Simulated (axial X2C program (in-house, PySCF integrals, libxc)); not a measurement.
Relativistic diatomic calculation for RbTi

RbTi, single determinant with Ω = 1/2. Computed at this level: PBE0, two-component X2C with atomic mean-field Coulomb and Gaunt terms, Rb dyall-cv3z, Ti dyall-cv3z (cores contracted) (axial X2C program (in-house, PySCF integrals, libxc)).

**Input file**
```
{"zs": [37, 22], "q": 0, "bas": ["dyall-cv3z", "dyall-cv3z"], "levels": ["PBE0", "HF", "BLYP"], "cc": true, "r0": 3.46, "thr": -1.0, "nmax": 90, "npts": 10, "nst": 2, "ntry": 6}
```

The line is the task of a batch: nuclear charges, charge, bases, the levels to run, a first guess of the distance and further settings. This report covers PBE0 with spin-orbit coupling. The log is that of the reference distance 3.47 Å.

Hardware: 1 CPU thread, shared host.

Launched within a batch (the task file carries these settings):
```bash
python <driver script> task.json out
```

**The program's output**
```
two-component X2C + atomic mean field  PBE0
basis functions 244  fitting functions 1327  grid points 5805
iter        total energy     max residual
   1      -3832.979040179     2.49e-01
   2      -3833.001834472     1.49e-03
   3      -3833.001846522     6.41e-04
   4      -3833.001850532     3.71e-04
   5      -3833.001851109     1.81e-04
   6      -3833.001851483     4.05e-05
   7      -3833.001851510     1.24e-05
   8      -3833.001851524     8.32e-06
   9      -3833.001851542     3.37e-06
  10      -3833.001851548     2.22e-06
  11      -3833.001851548     7.12e-07
converged
one-electron -5549.34172531  Coulomb 1737.15692886  exact exchange -35.28156871  xc functional -108.26787477  nuclear repulsion 124.13551864  atomic mean-field constant -1.40313025
```

**The points of the curve**

| R (Å) | E (hartree) | dipole (D; origin at the first atom, positive when the second is positive) | highest filled (eV) | lowest empty (eV) |
| --- | --- | --- | --- | --- |
| 3.262 | −3833.001066 | −5.11 | −2.94 | −1.28 |
| 3.366 | −3833.001672 | −5.15 | −2.88 | −1.30 |
| 3.470 | −3833.001852 | −5.19 | −2.84 | −1.32 |
| 3.591 | −3833.001620 | −5.26 | −2.80 | −1.34 |
| 3.713 | −3833.001019 | −5.33 | −2.77 | −1.36 |

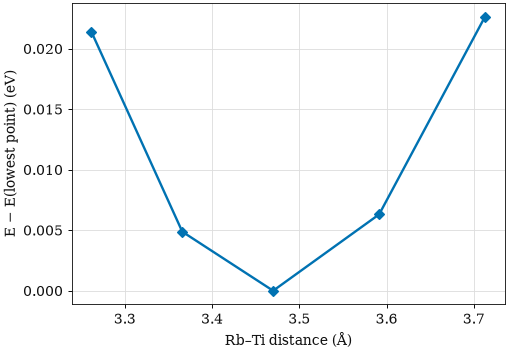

Figure 1. Energy at 5 bond lengths, for one set of occupations held fixed; the line joins the points. A polynomial of degree 3 through 5 points gives rₑ = 3.467 Å, ωₑ = 88.30 cm⁻¹ and Bₑ = 0.04576 cm⁻¹. The minimum lies 0.59 eV below Rb + Ti, each computed as one determinant at the same level.

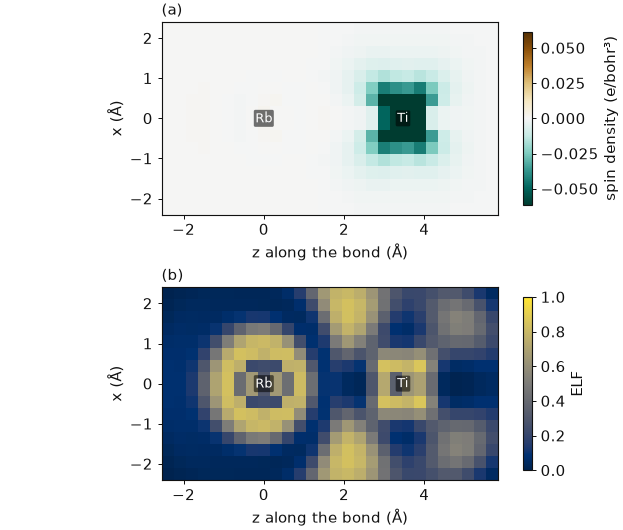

Figure 2. (a) spin density; (b) electron localisation function, in a plane that holds the axis, at 3.47 Å, on points 0.3 Å apart (one half computed, the other mirrored); the structure near the nuclei is finer than these points.

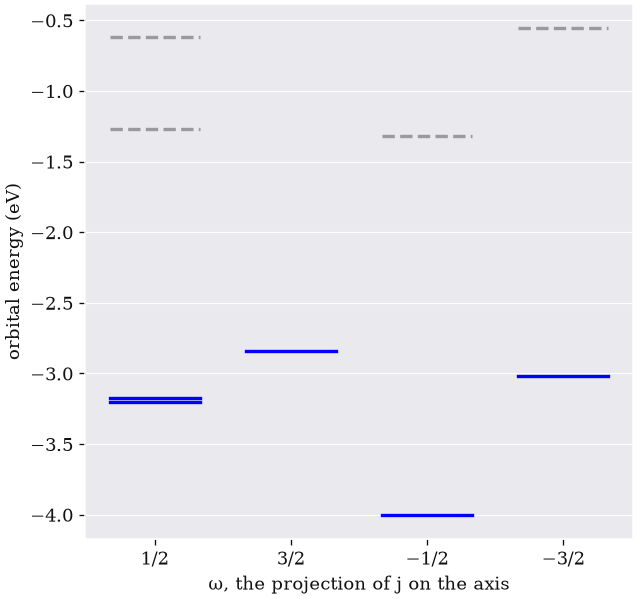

Figure 3. Orbital energies near the frontier at 3.47 Å, filled (solid) and empty (dashed). The highest filled spinor (3/2; 100 % Ti d) lies at −2.84 eV, the lowest empty one (−1/2; 46 % Rb s, 30 % Ti p) at −1.32 eV.

**Results in brief**

```
                 quantity                value
                  outcome            converged
           bond length rₑ              3.467 Å
                       ωₑ           88.30 cm⁻¹
    energy at the minimum  −3833.00185 hartree
depth below the fragments              0.59 eV
                wall time                 11 s
```

**Notes**

Caveats: 5 of the 10 points asked for were kept.
